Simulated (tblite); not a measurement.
# Run report: C5H7F, frequency calculation

C5H7F, computed with GFN2-xTB harmonic vibrations, gas phase (tblite 0.8.0).

It belongs to a series of runs on one base structure; here: constitutional isomer.

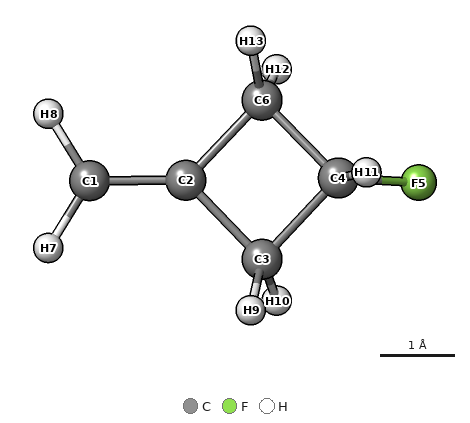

Figure 1. The structure as given in the input (ball-and-stick view, seen on its broad side; atoms are numbered from 1 in the order of the input).

### The input
```
{"job": {"kind": "ir", "xc": "GFN2-xTB", "basis": "xTB"}, "charge": 0, "multiplicity": 1}
C      1.964651     0.204555     0.377751
C      0.688216     0.042813     0.104573
C     -0.254908     0.674333    -0.887471
C     -1.414571    -0.012488    -0.150059
F     -2.219218    -0.790518    -0.946666
C     -0.409228    -0.797691     0.706245
H      2.578739     0.892323    -0.178396
H      2.445605    -0.345374     1.168661
H     -0.276734     1.761962    -0.915410
H     -0.132735     0.294131    -1.901056
H     -2.078807     0.656374     0.403586
H     -0.356889    -1.846509     0.415623
H     -0.538509    -0.733427     1.784889
```

The first line tells a small driver script what to run in tblite; the rest is the geometry in Å.

Command:
```bash
OMP_NUM_THREADS=1 python <driver script> task.json out
```

### The program's output
```
mode    cm-1     km/mol
  1      70.9      3.30
  2     290.6      3.78
  3     356.9      5.79
  4     414.7      6.07
  5     425.5      5.93
  6     631.5      0.86
  7     642.4      0.02
  8     847.6      1.99
  9     852.9      0.20
 10     893.1     29.18
 11     933.9      0.01
 12     961.2     28.12
 13    1004.0      0.19
 14    1033.9      4.58
 15    1063.5      4.08
 16    1089.1     42.55
 17    1149.3     41.90
 18    1180.5      3.27
 19    1216.1      2.57
 20    1225.8      8.70
 21    1237.6     18.50
 22    1309.2     46.63
 23    1404.6      1.04
 24    1429.1     11.22
 25    1439.9      0.04
 26    1783.4     34.99
 27    2947.0     36.97
 28    2999.3      2.73
 29    3002.6     35.08
 30    3010.5      8.35
 31    3012.1     40.28
 32    3103.3     13.97
 33    3128.5     33.13
```

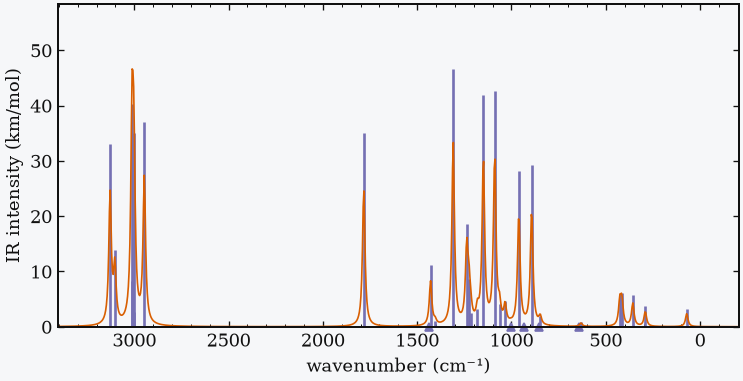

Figure 2. Harmonic infrared spectrum, unscaled: sticks (degenerate modes added up, dark ones marked on the axis) with a Lorentzian envelope of 16 cm⁻¹ full width, scaled to the tallest stick. 33 modes from 71 to 3128 cm⁻¹, none imaginary. The strongest line is at 1309 cm⁻¹ (47 km/mol).

### Results in brief

```csv
quantity,value
outcome,converged
total energy,−516.0400 eV
zero-point energy,65.8900 kcal/mol
hardware,"1 CPU thread, shared host"
peak memory,0.18 GiB
```

The GFN2-xTB harmonic vibrations run behind this (13 atoms in its input) took 0.41 s on one thread of Arm Neoverse N1. The machine was shared with other jobs.
